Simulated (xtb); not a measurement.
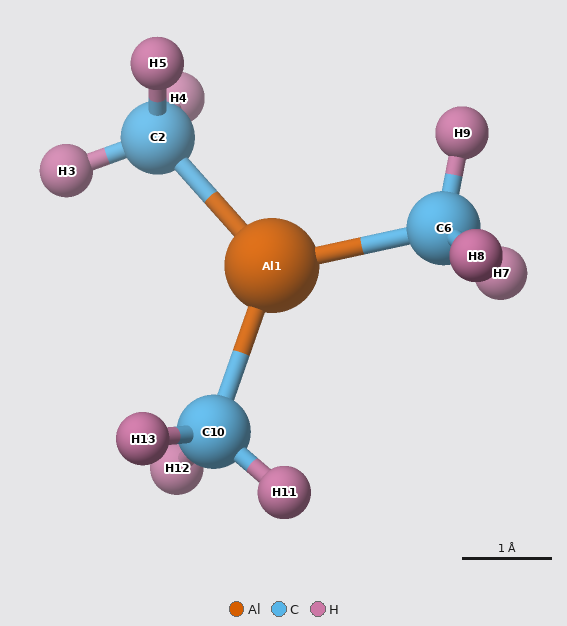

*The input geometry (ball-and-stick view, seen at a tilt; atoms are numbered from 1 in the order of the input). Sticks mark near contacts.*

**Energy and gradient calculation of C3H9Al**

C3H9Al, multiplicity 3, computed with GFN1-xTB (xtb 6.7.1).

The geometry is that of the parent species in another charge or spin state. The geometry comes from this level: GFN2-xTB.

Input file (input.xyz):
```
13

Al    -0.00085000     0.00508000    -0.00621000
C      1.99427000    -0.00552000    -0.01471000
H      2.39631000    -1.02325000    -0.06920000
H      2.41929000     0.45066000     0.88612000
H      2.41967000     0.54805000    -0.85808000
C     -0.99935000     1.73255000    -0.00289000
H     -1.59025000     1.87152000     0.90899000
H     -1.70883000     1.80941000    -0.83377000
H     -0.33106000     2.59747000    -0.07726000
C     -0.99581000    -1.72403000     0.01295000
H     -2.08079000    -1.58002000    -0.02591000
H     -0.78994000    -2.31352000     0.91284000
H     -0.73266000    -2.36842000    -0.83286000
```

File input.inp:
```
$chrg 0
$spin 2
$end
```

Launch command:
```bash
xtb input.xyz --gfn 1 -I input.inp --grad -P 1 | tee run.log
```

What the program printed:
```
* xtb version 6.7.1
   ID    Z sym.   atoms
    1   13 Al     1
    2    6 C      2, 6, 10
    3    1 H      3-5, 7-9, 11-13

           -------------------------------------------------
          |                Calculation Setup                |
           -------------------------------------------------

          program call               : xtb input.xyz --gfn 1 -I input.inp --grad -P 1
          coordinate file            : input.xyz
          omp threads                :                     1

           -------------------------------------------------
          |                 G F N 1 - x T B                 |
           -------------------------------------------------

      * Hamiltonian:
        H0-scaling (s, p, d)           1.850000    2.250000    2.000000
        zeta-weighting                 0.000000
      * Dispersion:
        s8                             2.400000
        a1                             0.630000
        a2                             5.000000
        s9                             0.000000
      * Repulsion:
        kExp                           1.500000
        rExp                           1.000000
      * Coulomb:
        alpha                          2.000000
        third order                    atomic
        anisotropic                    false
      * Halogen bond correction:
        rad-scale                      1.300000
        damping                        0.440000

          ...................................................
          :                      SETUP                      :
          :.................................................:
          :  # basis functions                  40          :
          :  # atomic orbitals                  39          :
          :  # shells                           27          :
          :  # electrons                        24          :
          :  # halogen bonds                     0          :
          :  max. iterations                   250          :
          :  Hamiltonian                  GFN1-xTB          :
          :  restarted?                      false          :
          :  GBSA solvation                  false          :
          :  PC potential                    false          :
          :  electronic temp.          300.0000000     K    :
          :  accuracy                    1.0000000          :
          :  -> integral cutoff          0.2500000E+02      :
          :  -> integral neglect         0.1000000E-07      :
          :  -> SCF convergence          0.1000000E-05 Eh   :
          :  -> wf. convergence          0.2000000E-04 e    :
          :  Broyden damping             0.4000000          :
          :  net charge                          0          :
          :  unpaired electrons                  2          :
          ...................................................

 iter      E             dE          RMSdq      gap      omega  full diag
   1    -12.3999956 -0.124000E+02  0.707E+00    2.27       0.0  T
   2    -12.4042986 -0.430299E-02  0.430E+00    2.37       1.0  T
   3    -12.3834919  0.208067E-01  0.110E+00    2.44       1.0  T
   4    -12.3893674 -0.587548E-02  0.932E-01    2.44       1.0  T
   5    -12.4048274 -0.154600E-01  0.167E-01    2.47       1.0  T
   6    -12.4050617 -0.234260E-03  0.121E-01    2.47       1.0  T
   7    -12.4052611 -0.199447E-03  0.737E-02    2.47       1.0  T
   8    -12.4053518 -0.906766E-04  0.330E-02    2.47       1.0  T
   9    -12.4053749 -0.230749E-04  0.244E-03    2.47      11.3  T
  10    -12.4053749  0.331148E-07  0.266E-03    2.47      10.4  T
  11    -12.4053750 -0.140160E-06  0.591E-04    2.47      47.0  T
  12    -12.4053750 -0.738653E-08  0.519E-05    2.47     534.6  T
  13    -12.4053750 -0.398472E-10  0.288E-05    2.47     963.4  T

   *** convergence criteria satisfied after 13 iterations ***

         #    Occupation            Energy/Eh            Energy/eV
      -------------------------------------------------------------
         1        2.0000           -0.6140215             -16.7084
       ...           ...                  ...                  ...
         7        2.0000           -0.5085306             -13.8378
         8        2.0000           -0.5026604             -13.6781
         9        2.0000           -0.5025967             -13.6764
        10        2.0000           -0.4988523             -13.5745
        11        1.5010           -0.4071789             -11.0799
        12        1.4990           -0.4071711             -11.0797
        13        1.0000           -0.2127741              -5.7899 (HOMO)
        14                         -0.1218877              -3.3167 (LUMO)
        15                         -0.1217606              -3.3133
        16                         -0.1210149              -3.2930
        17                         -0.1078130              -2.9337
        18                         -0.0995001              -2.7075
       ...                                ...                  ...
        39                          0.9809117              26.6920
      -------------------------------------------------------------
                  HL-Gap            0.0908865 Eh            2.4731 eV
             Fermi-level           -0.2872530 Eh           -7.8166 eV

 transition dipole moment (au) for excitation:          12          13
     X       Y       Z
  -0.7742  -1.1826   0.0100  total (au/Debye):    1.414   3.593
 dE (eV)             :    5.290
 oscillator strength :  0.36621E+00

 SCC (total)                   0 d,  0 h,  0 min,  0.010 sec
 SCC setup                      ...        0 min,  0.000 sec (  0.641%)
 Dispersion                     ...        0 min,  0.000 sec (  0.308%)
 classical contributions        ...        0 min,  0.000 sec (  0.072%)
 integral evaluation            ...        0 min,  0.002 sec ( 16.976%)
 iterations                     ...        0 min,  0.003 sec ( 31.732%)
 molecular gradient             ...        0 min,  0.003 sec ( 32.038%)
 printout                       ...        0 min,  0.002 sec ( 18.143%)

         :::::::::::::::::::::::::::::::::::::::::::::::::::::
         ::                     SUMMARY                     ::
         :::::::::::::::::::::::::::::::::::::::::::::::::::::
         :: total energy             -12.246290763147 Eh    ::
         :: gradient norm              0.128603883498 Eh/a0 ::
         :: HOMO-LUMO gap              2.473147330303 eV    ::
         ::.................................................::
         :: SCC energy               -12.405375014481 Eh    ::
         :: -> electrostatic           0.002374241650 Eh    ::
         :: repulsion energy           0.162518078310 Eh    ::
         :: dispersion energy         -0.003433826975 Eh    ::
         :: halogen bond corr.         0.000000000000 Eh    ::
         :: add. restraining           0.000000000000 Eh    ::
         :: total charge               0.000000000000 e     ::
         :::::::::::::::::::::::::::::::::::::::::::::::::::::

           -------------------------------------------------
          |                Property Printout                |
           -------------------------------------------------

    * Orbital Energies and Occupations

         #    Occupation            Energy/Eh            Energy/eV
      -------------------------------------------------------------
         1        2.0000           -0.6140215             -16.7084
         2        2.0000           -0.6139842             -16.7074
         3        2.0000           -0.6074616             -16.5299
         4        2.0000           -0.5092397             -13.8571
         5        2.0000           -0.5088787             -13.8473
         6        2.0000           -0.5086751             -13.8418
         7        2.0000           -0.5085306             -13.8378
         8        2.0000           -0.5026604             -13.6781
         9        2.0000           -0.5025967             -13.6764
        10        2.0000           -0.4988523             -13.5745
        11        1.5010           -0.4071789             -11.0799
        12        1.4990           -0.4071711             -11.0797
        13        1.0000           -0.2127741              -5.7899 (HOMO)
        14                         -0.1218877              -3.3167 (LUMO)
        15                         -0.1217606              -3.3133
        16                         -0.1210149              -3.2930
        17                         -0.1078130              -2.9337
        18                         -0.0995001              -2.7075
        19                         -0.0994170              -2.7053
        20                         -0.0931590              -2.5350
        21                         -0.0927148              -2.5229
        22                         -0.0442993              -1.2054
        23                          0.0165814               0.4512
        24                          0.0771754               2.1000
       ...                                ...                  ...
        39                          0.9809117              26.6920
      -------------------------------------------------------------
                  HL-Gap            0.0908865 Eh            2.4731 eV
             Fermi-level           -0.2872530 Eh           -7.8166 eV

  Mulliken/CM5 charges         n(s)   n(p)   n(d)
     1      0.19744  0.06295   1.581  0.831  0.390
     2     -0.19420 -0.30834   1.062  3.132  0.000
     3      0.04460  0.09770   0.955  0.000  0.000
     4      0.04170  0.09463   0.958  0.000  0.000
     5      0.04201  0.09496   0.958  0.000  0.000
     6     -0.19423 -0.30834   1.062  3.132  0.000
     7      0.04171  0.09466   0.958  0.000  0.000
     8      0.04196  0.09491   0.958  0.000  0.000
     9      0.04452  0.09755   0.955  0.000  0.000
    10     -0.19384 -0.30798   1.062  3.132  0.000
    11      0.04458  0.09764   0.955  0.000  0.000
    12      0.04183  0.09482   0.958  0.000  0.000
    13      0.04191  0.09487   0.958  0.000  0.000

Wiberg/Mayer (AO) data.
largest (>0.10) Wiberg bond orders for each atom

 ---------------------------------------------------------------------------
     #   Z sym  total        # sym  WBO       # sym  WBO       # sym  WBO
 ---------------------------------------------------------------------------
     1  13      2.437 --     2      0.631    10      0.631     6      0.631
     2   6      3.464 --     3      0.934     5      0.931     4      0.930
                             1      0.631
     3   1      1.000 --     2      0.934
     4   1      1.009 --     2      0.930
     5   1      1.008 --     2      0.931
     6   6      3.463 --     9      0.934     8      0.931     7      0.930
                             1      0.631
     7   1      1.009 --     6      0.930
     8   1      1.009 --     6      0.931
     9   1      1.000 --     6      0.934
    10   6      3.463 --    11      0.934    13      0.931    12      0.930
                             1      0.631
    11   1      1.000 --    10      0.934
    12   1      1.009 --    10      0.930
    13   1      1.009 --    10      0.931
 ---------------------------------------------------------------------------

Topologies differ in total number of bonds
Writing topology from bond orders to xtbtopo.mol

 dipole moment from electron density (au)
     X       Y       Z
   0.0001  -0.0055   0.0131  total (Debye):    0.036

           -------------------------------------------------
          | TOTAL ENERGY              -12.246290763147 Eh   |
          | GRADIENT NORM               0.128603883498 Eh/α |
          | HOMO-LUMO GAP               2.473147330303 eV   |
           -------------------------------------------------

------------------------------------------------------------------------
------------------------------------------------------------------------
 total:
 *  cpu-time:     0 d,  0 h,  0 min,  0.015 sec
 * ratio c/w:     0.999 speedup
 SCF:
 *  cpu-time:     0 d,  0 h,  0 min,  0.010 sec
 * ratio c/w:     0.998 speedup
```

Standard error:
```
normal termination of xtb
```

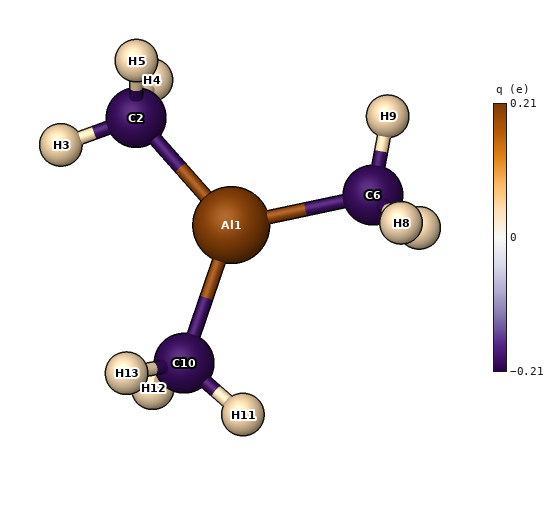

*Mulliken charges, as the colour of each atom (ball-and-stick view, seen at a tilt; atoms are numbered from 1 in the order of the input).*

By element: Al +0.20, C −0.19 and H +0.04 e.

Summary:

```tsv
quantity	value
outcome	converged
electrons treated	24
total energy	−12.246291 hartree
dispersion energy	−0.003434 hartree
basis functions	40
largest force	3.794 eV/Å
dipole moment	0.04 D
hardware	1 thread of Arm Neoverse V2, 128 GiB of memory available, shared host
peak memory	0.072 GiB
```
